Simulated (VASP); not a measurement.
## Mn$_{4}$CuNi$_{3}$Si$_{4}$: geometry relaxation (part 1 of 10)

Mn$_{4}$CuNi$_{3}$Si$_{4}$ (Pm, 12 atoms in the cell), computed with Kohn-Sham DFT of a periodic cell, LDA, VASP PAW LDA potentials, recommended, spin-polarised (VASP 6.6.1).

The run did not end well.

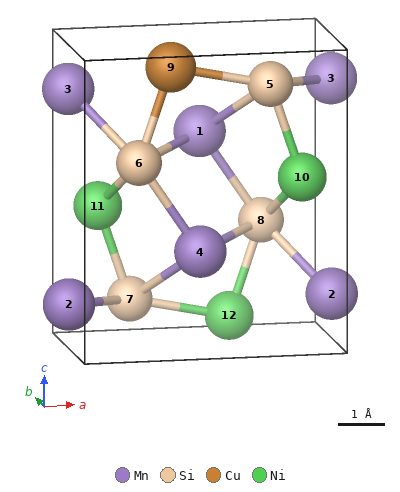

Fig. 1: The input geometry (ball-and-stick view of the cell of the calculation, set on other vectors, seen slightly off an axis; atoms are numbered from 1 in the order of the input).

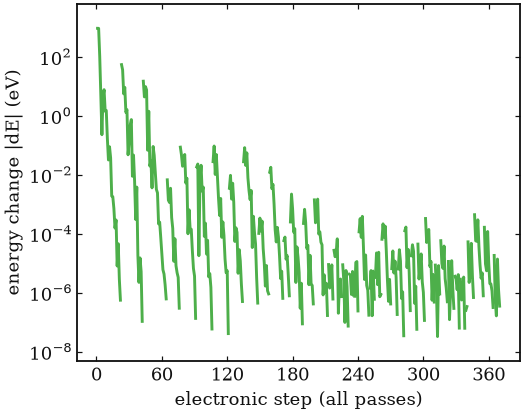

Fig. 2: Convergence of the self-consistent field: energy change |dE| against the electronic step. Each stretch between dotted lines is the SCF of one geometry step of a relaxation. The 40 ionic steps take 2 to 22 electronic steps each. The density is held fixed in the first few steps, and dE rises again when its update begins.

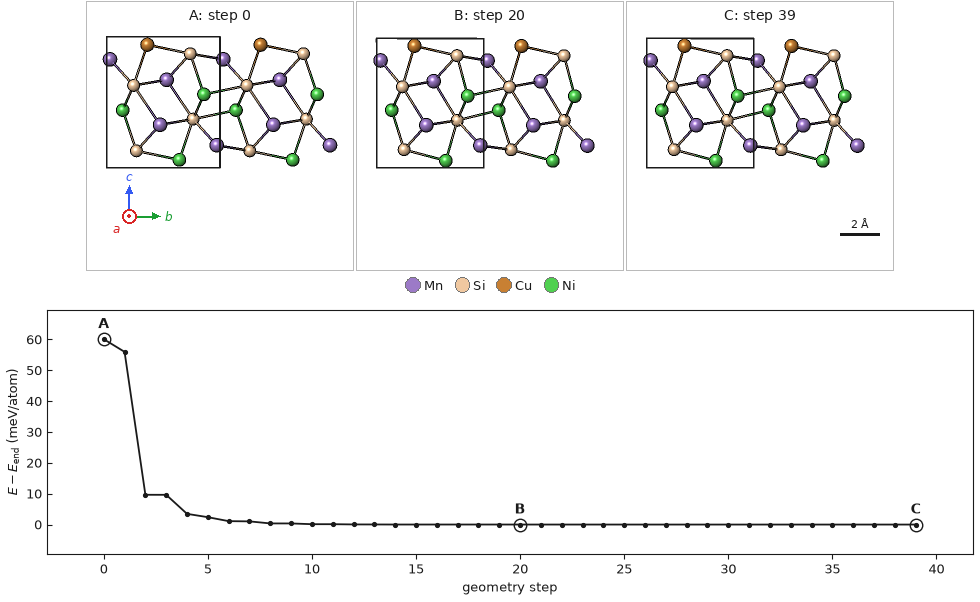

Fig. 3: Frames of the relaxation (ball-and-stick view of the cell of the calculation, repeated 1 × 2 × 1, along the a axis) above the curves, on which the letters mark them (steps are counted from 0).

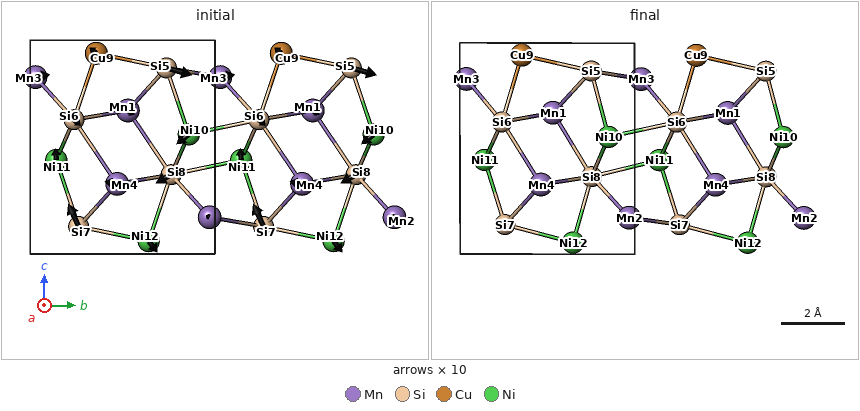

Fig. 4: Before (left) and after (right) the relaxation, at one scale (ball-and-stick view of the cell of the calculation, repeated 1 × 2 × 1, along the a axis). The black arrows give the displacements (without the part carried along by the change of the cell), magnified 10 times. The relaxation stopped without meeting its thresholds, so the last structure isn't shown to be converged. The energy falls by 60.1 meV per atom in 39 geometry steps. Largest force component: 0.73 eV/Å at the start, 0.0051 eV/Å at the end. The atom that moves furthest relative to the cell is Si5 (0.086 Å). By element the largest moves are Si 0.086 Å, Ni 0.052 Å, Mn 0.048 Å, Cu 0.029 Å. The drawn cell changes as follows: a 3.548 → 3.487 Å (−1.7 %), b 5.952 → 5.623 Å (−5.5 %), c 6.873 → 6.794 Å (−1.2 %), α 90.0° → 90.1°; the volume changes by −8.3 %. Distances before and after: Mn4–Si6 2.490 → 2.374 Å, Mn3–Si5 2.500 → 2.384 Å, Mn2–Si7 2.500 → 2.390 Å, Mn4–Si7 2.562 → 2.459 Å. Among the angles that change: Si7–Ni12–Si8 96.8° → 91.0°, Si5–Ni10–Si6 96.8° → 92.5°, Si6–Mn3–Si7 100.0° → 104.3°. The space group stays Pm (No. 6). (Atoms are counted from 1 in the order of the input.)

These pictures come from the run below.

## INCAR
```
  PREC = Accurate
  ENCUT = 300
  EDIFF = 1E-6
  ISMEAR = 0
  SIGMA = 0.02
  LREAL = F
  LASPH = T
  NELM = 150
  ALGO = Normal
  ISIF = 3
  LWAVE = F
  LCHARG = F
  ISPIN = 2
  MAGMOM = 4 4 4 4 0 0 0 0 0.6 1 1 1
  LORBIT = 11
  LMAXMIX = 4
  GGA = CA
  IBRION = 2
  NSW = 40
  EDIFFG = -0.005
```

## KPOINTS
```
regular mesh
0
Gamma
  4 2 2
```

## POSCAR
```
Mn4CuSi4Ni3
1.0
    0.0000000000     -3.5481776900      0.0000000000
   -5.9524911700      0.0000000000      0.0000000000
    0.0000000000      0.0000000000     -6.8734461200
Mn Si Cu Ni
4 4 1 3
Direct
    0.2500000000      0.5290877900      0.6717908800
    0.7500000000      0.9709122100      0.1717908800
    0.2500000000      0.0290877900      0.8282091200
    0.7500000000      0.4709122100      0.3282091200
    0.7500000000      0.7373769800      0.8712442200
    0.7500000000      0.2373769800      0.6287557800
    0.2500000000      0.2626230200      0.1287557800
    0.2500000000      0.7626230200      0.3712442200
    0.7500000000      0.3584286500      0.9398544300
    0.7500000000      0.8584286500      0.5601455700
    0.2500000000      0.1415713500      0.4398544300
    0.2500000000      0.6415713500      0.0601455700
```

Launched with:
```bash
cat potpaw_LDA.64/Mn_pv/POTCAR potpaw_LDA.64/Si/POTCAR potpaw_LDA.64/Cu/POTCAR potpaw_LDA.64/Ni/POTCAR > POTCAR
mpirun -np 1 vasp_std > vasp.out
```

## OSZICAR
```
N       E                     dE             d eps       ncg     rms          rms(c)
DAV:   1     0.930476616122E+03    0.93048E+03   -0.37852E+04  4144   0.129E+03
DAV:   2     0.241943097397E+01   -0.92806E+03   -0.87566E+03  3617   0.396E+02
DAV:   3    -0.100006979478E+03   -0.10243E+03   -0.94592E+02  3730   0.147E+02
DAV:   4    -0.105066324916E+03   -0.50593E+01   -0.49552E+01  4661   0.343E+01
DAV:   5    -0.105294877910E+03   -0.22855E+00   -0.22830E+00  5202   0.791E+00    0.397E+01
DAV:   6    -0.100867477671E+03    0.44274E+01   -0.15396E+02  5191   0.150E+02    0.276E+01
DAV:   7    -0.931642930488E+02    0.77032E+01   -0.42840E+01  4296   0.689E+01    0.127E+01
DAV:   8    -0.945944802196E+02   -0.14302E+01   -0.13012E+01  5328   0.304E+01    0.191E+01
DAV:   9    -0.930702336607E+02    0.15242E+01   -0.52766E+00  5618   0.234E+01    0.607E+00
DAV:  10    -0.928984067606E+02    0.17183E+00   -0.13572E+00  4920   0.281E+01    0.406E+00
DAV:  11    -0.929301500882E+02   -0.31743E-01   -0.98733E-01  4789   0.118E+01    0.480E+00
DAV:  12    -0.928411743856E+02    0.88976E-01   -0.55520E-01  4976   0.644E+00    0.270E+00
DAV:  13    -0.928037253623E+02    0.37449E-01   -0.14421E-01  4864   0.608E+00    0.955E-01
DAV:  14    -0.928018302037E+02    0.18952E-02   -0.31040E-02  5256   0.261E+00    0.776E-01
DAV:  15    -0.928000407357E+02    0.17895E-02   -0.10687E-02  4584   0.170E+00    0.480E-01
DAV:  16    -0.927993287695E+02    0.71197E-03   -0.26154E-03  4592   0.842E-01    0.229E-01
DAV:  17    -0.927994837014E+02   -0.15493E-03   -0.15615E-03  5312   0.679E-01    0.240E-01
DAV:  18    -0.927991911944E+02    0.29251E-03   -0.12399E-03  4776   0.478E-01    0.102E-01
DAV:  19    -0.927991992121E+02   -0.80176E-05   -0.40135E-04  5496   0.268E-01    0.902E-02
DAV:  20    -0.927991535116E+02    0.45700E-04   -0.13080E-04  4600   0.215E-01    0.206E-02
DAV:  21    -0.927991563540E+02   -0.28424E-05   -0.20052E-05  5149   0.343E-02    0.106E-02
DAV:  22    -0.927991557989E+02    0.55514E-06   -0.23708E-06  2528   0.326E-02
   1 F= -.92799156E+02 E0= -.92798441E+02  d E =-.927992E+02  mag=     9.6215
       N       E                     dE             d eps       ncg     rms          rms(c)
DAV:   1    -0.147314437061E+03   -0.54515E+02   -0.66826E+02  3896   0.226E+02    0.746E+01
DAV:   2    -0.111076016444E+03    0.36238E+02   -0.39206E+02  4132   0.191E+02    0.402E+01
DAV:   3    -0.105509944024E+03    0.55661E+01   -0.12125E+02  3841   0.103E+02    0.398E+01
DAV:   4    -0.962749918014E+02    0.92350E+01   -0.33142E+01  4015   0.496E+01    0.236E+01
DAV:   5    -0.949642685006E+02    0.13107E+01   -0.15008E+01  5103   0.353E+01    0.203E+01
DAV:   6    -0.933494007112E+02    0.16149E+01   -0.55791E+00  4719   0.253E+01    0.124E+01
DAV:   7    -0.933018092210E+02    0.47591E-01   -0.22577E+00  4954   0.144E+01    0.118E+01
DAV:   8    -0.931638388099E+02    0.13797E+00   -0.24200E+00  4800   0.192E+01    0.972E+00
DAV:   9    -0.936470277818E+02   -0.48319E+00   -0.36609E+00  4808   0.160E+01    0.133E+01
DAV:  10    -0.929020136907E+02    0.74501E+00   -0.24125E+00  5016   0.172E+01    0.442E+00
DAV:  11    -0.928931395063E+02    0.88742E-02   -0.54870E-01  4892   0.139E+01    0.314E+00
DAV:  12    -0.928467017888E+02    0.46438E-01   -0.22243E-01  4920   0.101E+01    0.170E+00
DAV:  13    -0.928527270698E+02   -0.60253E-02   -0.59777E-02  5386   0.363E+00    0.116E+00
DAV:  14    -0.928524220984E+02    0.30497E-03   -0.35488E-02  4562   0.384E+00    0.954E-01
DAV:  15    -0.928485996420E+02    0.38225E-02   -0.12323E-02  4906   0.197E+00    0.320E-01
DAV:  16    -0.928485809293E+02    0.18713E-04   -0.30326E-03  5021   0.466E-01    0.153E-01
DAV:  17    -0.928485786984E+02    0.22309E-05   -0.44725E-04  4688   0.169E-01    0.918E-02
DAV:  18    -0.928485937653E+02   -0.15067E-04   -0.12768E-04  4850   0.106E-01    0.422E-02
DAV:  19    -0.928485989491E+02   -0.51838E-05   -0.23723E-05  4602   0.372E-02    0.259E-02
DAV:  20    -0.928485988431E+02    0.10598E-06   -0.55443E-06  3440   0.200E-02
   2 F= -.92848599E+02 E0= -.92847744E+02  d E =-.494430E-01  mag=     8.2505
       N       E                     dE             d eps       ncg     rms          rms(c)
DAV:   1    -0.107780346536E+03   -0.14932E+02   -0.16773E+02  3762   0.125E+02    0.360E+01
DAV:   2    -0.112155898553E+03   -0.43756E+01   -0.16459E+02  3889   0.107E+02    0.451E+01
DAV:   3    -0.102385549043E+03    0.97703E+01   -0.60087E+01  4605   0.779E+01    0.397E+01
DAV:   4    -0.948525314062E+02    0.75330E+01   -0.29826E+01  4468   0.648E+01    0.176E+01
DAV:   5    -0.949204309524E+02   -0.67900E-01   -0.10947E+01  5389   0.271E+01    0.165E+01
DAV:   6    -0.934945754248E+02    0.14259E+01   -0.30048E+00  5288   0.197E+01    0.810E+00
DAV:   7    -0.935143471647E+02   -0.19772E-01   -0.43878E-01  5341   0.845E+00    0.717E+00
DAV:   8    -0.935443949798E+02   -0.30048E-01   -0.37940E-01  4749   0.644E+00    0.645E+00
DAV:   9    -0.935479824525E+02   -0.35875E-02   -0.46935E-01  5136   0.120E+01    0.454E+00
DAV:  10    -0.934570387531E+02    0.90944E-01   -0.47958E-01  4837   0.101E+01    0.368E+00
DAV:  11    -0.934113013632E+02    0.45737E-01   -0.26083E-01  4989   0.441E+00    0.204E+00
DAV:  12    -0.933992664440E+02    0.12035E-01   -0.48000E-02  5328   0.348E+00    0.125E+00
DAV:  13    -0.934024497660E+02   -0.31833E-02   -0.20022E-02  5320   0.188E+00    0.840E-01
DAV:  14    -0.934048810041E+02   -0.24312E-02   -0.88837E-03  4920   0.142E+00    0.570E-01
DAV:  15    -0.934046645859E+02    0.21642E-03   -0.57840E-03  4512   0.157E+00    0.413E-01
DAV:  16    -0.934044178350E+02    0.24675E-03   -0.19112E-03  5061   0.744E-01    0.189E-01
DAV:  17    -0.934044921429E+02   -0.74308E-04   -0.63211E-04  4864   0.199E-01    0.873E-02
DAV:  18    -0.934045132693E+02   -0.21126E-04   -0.93446E-05  4911   0.975E-02    0.467E-02
DAV:  19    -0.934045192777E+02   -0.60084E-05   -0.14715E-05  5021   0.297E-02    0.349E-02
DAV:  20    -0.934045235761E+02   -0.42984E-05   -0.63738E-06  3727   0.211E-02    0.252E-02
DAV:  21    -0.934045254366E+02   -0.18605E-05   -0.34162E-06  3074   0.138E-02    0.140E-02
DAV:  22    -0.934045260500E+02   -0.61343E-06   -0.20382E-06  2594   0.930E-03
   3 F= -.93404526E+02 E0= -.93403582E+02  d E =-.605370E+00  mag=     8.8530
       N       E                     dE             d eps       ncg     rms          rms(c)
DAV:   1    -0.934112563389E+02   -0.67309E-02   -0.79186E-02  3834   0.261E+00    0.758E-01
DAV:   2    -0.934098869787E+02    0.13694E-02   -0.55659E-02  3866   0.213E+00    0.838E-01
DAV:   3    -0.934087381403E+02    0.11488E-02   -0.23139E-02  4663   0.181E+00    0.880E-01
DAV:   4    -0.934052607396E+02    0.34774E-02   -0.12392E-02  4134   0.130E+00    0.313E-01
DAV:   5    -0.934049076282E+02    0.35311E-03   -0.28577E-03  4744   0.634E-01    0.169E-01
DAV:   6    -0.934047558419E+02    0.15179E-03   -0.79995E-04  5448   0.481E-01    0.103E-01
DAV:   7    -0.934047442500E+02    0.11592E-04   -0.46295E-04  4896   0.248E-01    0.109E-01
DAV:   8    -0.934046768547E+02    0.67395E-04   -0.28537E-04  5064   0.272E-01    0.498E-02
DAV:   9    -0.934046686481E+02    0.82065E-05   -0.10385E-04  4917   0.163E-01    0.379E-02
DAV:  10    -0.934046639088E+02    0.47394E-05   -0.45870E-05  4904   0.844E-02    0.260E-02
DAV:  11    -0.934046606052E+02    0.33036E-05   -0.11703E-05  3872   0.506E-02    0.948E-03
DAV:  12    -0.934046603089E+02    0.29636E-06   -0.19081E-06  2170   0.158E-02
   4 F= -.93404660E+02 E0= -.93403677E+02  d E =-.605505E+00  mag=     8.8166
       N       E                     dE             d eps       ncg     rms          rms(c)
DAV:   1    -0.934909909997E+02   -0.86330E-01   -0.73064E+00  4215   0.226E+01    0.279E+00
DAV:   2    -0.935382472170E+02   -0.47256E-01   -0.12602E+00  4131   0.915E+00    0.286E+00
DAV:   3    -0.935576930598E+02   -0.19446E-01   -0.54221E-01  4172   0.743E+00    0.342E+00
DAV:   4    -0.935303719526E+02    0.27321E-01   -0.38418E-01  4694   0.459E+00    0.269E+00
DAV:   5    -0.934816536605E+02    0.48718E-01   -0.13932E-01  4414   0.543E+00    0.824E-01
DAV:   6    -0.934869172196E+02   -0.52636E-02   -0.44748E-02  5416   0.263E+00    0.125E+00
DAV:   7    -0.934792786297E+02    0.76386E-02   -0.29444E-02  4364   0.173E+00    0.343E-01
DAV:   8    -0.934793782330E+02   -0.99603E-04   -0.56305E-03  5389   0.127E+00    0.327E-01
DAV:   9    -0.934787300470E+02    0.64819E-03   -0.22198E-03  4655   0.837E-01    0.117E-01
DAV:  10    -0.934788646031E+02   -0.13456E-03   -0.93463E-04  5346   0.448E-01    0.200E-01
DAV:  11    -0.934787227810E+02    0.14182E-03   -0.78134E-04  5042   0.294E-01    0.903E-02
DAV:  12    -0.934786960719E+02    0.26709E-04   -0.14716E-04  5080   0.273E-01    0.450E-02
DAV:  13    -0.934786894563E+02    0.66156E-05   -0.57090E-05  4800   0.157E-01    0.282E-02
DAV:  14    -0.934786857941E+02    0.36622E-05   -0.13879E-05  4896   0.753E-02    0.859E-03
DAV:  15    -0.934786859279E+02   -0.13380E-06   -0.21869E-06  2424   0.108E-02
   5 F= -.93478686E+02 E0= -.93477703E+02  d E =-.740256E-01  mag=     8.7866
       N       E                     dE             d eps       ncg     rms          rms(c)
DAV:   1    -0.934971441617E+02   -0.18458E-01   -0.29189E+00  4213   0.143E+01    0.177E+00
DAV:   2    -0.935202643656E+02   -0.23120E-01   -0.51035E-01  4132   0.592E+00    0.213E+00
DAV:   3    -0.935202823130E+02   -0.17947E-04   -0.24321E-01  4132   0.465E+00    0.204E+00
DAV:   4    -0.935140092331E+02    0.62731E-02   -0.14872E-01  4744   0.332E+00    0.175E+00
DAV:   5    -0.934930360058E+02    0.20973E-01   -0.57359E-02  4483   0.358E+00    0.587E-01
DAV:   6    -0.934958072574E+02   -0.27713E-02   -0.24306E-02  5334   0.179E+00    0.882E-01
DAV:   7    -0.934920014285E+02    0.38058E-02   -0.16496E-02  4272   0.116E+00    0.261E-01
DAV:   8    -0.934919204796E+02    0.80949E-04   -0.26815E-03  5368   0.891E-01    0.216E-01
DAV:   9    -0.934916932638E+02    0.22722E-03   -0.97636E-04  4877   0.533E-01    0.116E-01
DAV:  10    -0.934917136460E+02   -0.20382E-04   -0.55113E-04  4967   0.248E-01    0.128E-01
DAV:  11    -0.934916538805E+02    0.59766E-04   -0.25736E-04  4922   0.263E-01    0.404E-02
DAV:  12    -0.934916504253E+02    0.34552E-05   -0.69681E-05  4909   0.196E-01    0.314E-02
DAV:  13    -0.934916459949E+02    0.44304E-05   -0.27997E-05  4309   0.117E-01    0.163E-02
DAV:  14    -0.934916444714E+02    0.15235E-05   -0.57912E-06  4029   0.535E-02    0.491E-03
DAV:  15    -0.934916445299E+02   -0.58448E-07   -0.10230E-06  2053   0.733E-03
   6 F= -.93491645E+02 E0= -.93490784E+02  d E =-.869842E-01  mag=     8.7154
       N       E                     dE             d eps       ncg     rms          rms(c)
DAV:   1    -0.934637750709E+02    0.27869E-01   -0.44662E+00  5344   0.273E+01    0.246E+00
DAV:   2    -0.935582687683E+02   -0.94494E-01   -0.12567E+00  4486   0.861E+00    0.296E+00
DAV:   3    -0.935685116748E+02   -0.10243E-01   -0.44790E-01  4269   0.753E+00    0.311E+00
DAV:   4    -0.935198437154E+02    0.48668E-01   -0.18971E-01  4093   0.389E+00    0.133E+00
DAV:   5    -0.935109649748E+02    0.88787E-02   -0.40489E-02  4528   0.255E+00    0.625E-01
DAV:   6    -0.935093489367E+02    0.16160E-02   -0.15837E-02  5207   0.201E+00    0.629E-01
DAV:   7    -0.935089311345E+02    0.41780E-03   -0.19754E-02  4872   0.124E+00    0.599E-01
DAV:   8    -0.935073589822E+02    0.15722E-02   -0.80675E-03  5005   0.141E+00    0.201E-01
DAV:   9    -0.935074343855E+02   -0.75403E-04   -0.28695E-03  5042   0.851E-01    0.254E-01
DAV:  10    -0.935071830190E+02    0.25137E-03   -0.16802E-03  4904   0.505E-01    0.136E-01
DAV:  11    -0.935070947764E+02    0.88243E-04   -0.41050E-04  4888   0.343E-01    0.546E-02
DAV:  12    -0.935070809825E+02    0.13794E-04   -0.82623E-05  5122   0.178E-01    0.253E-02
DAV:  13    -0.935070857355E+02   -0.47529E-05   -0.34174E-05  4808   0.108E-01    0.282E-02
DAV:  14    -0.935070802025E+02    0.55329E-05   -0.16405E-05  4234   0.836E-02    0.100E-02
DAV:  15    -0.935070802433E+02   -0.40811E-07   -0.22135E-06  2600   0.154E-02
   7 F= -.93507080E+02 E0= -.93506095E+02  d E =-.154357E-01  mag=     8.7726
       N       E                     dE             d eps       ncg     rms          rms(c)
DAV:   1    -0.935035935817E+02    0.34866E-02   -0.45418E-01  5432   0.870E+00    0.784E-01
DAV:   2    -0.935131463138E+02   -0.95527E-02   -0.12678E-01  4510   0.276E+00    0.993E-01
DAV:   3    -0.935146402862E+02   -0.14940E-02   -0.46854E-02  4237   0.263E+00    0.114E+00
DAV:   4    -0.935094846556E+02    0.51556E-02   -0.22529E-02  4145   0.141E+00    0.468E-01
DAV:   5    -0.935083301320E+02    0.11545E-02   -0.47466E-03  4432   0.909E-01    0.196E-01
DAV:   6    -0.935082755618E+02    0.54570E-04   -0.18616E-03  5071   0.642E-01    0.239E-01
DAV:   7    -0.935081165536E+02    0.15901E-03   -0.19200E-03  4554   0.431E-01    0.169E-01
DAV:   8    -0.935080055787E+02    0.11097E-03   -0.67760E-04  4957   0.469E-01    0.787E-02
DAV:   9    -0.935080101214E+02   -0.45427E-05   -0.37127E-04  5029   0.265E-01    0.898E-02
DAV:  10    -0.935079813434E+02    0.28778E-04   -0.20884E-04  4885   0.172E-01    0.493E-02
DAV:  11    -0.935079694379E+02    0.11905E-04   -0.50897E-05  4952   0.127E-01    0.216E-02
```

The LDA cell relaxation behind this (12 atoms in its input) lasted 36 min of wall time on one MPI rank of AMD EPYC 9R45 (Zen 5). The host was shared with other jobs, which can slow a run.
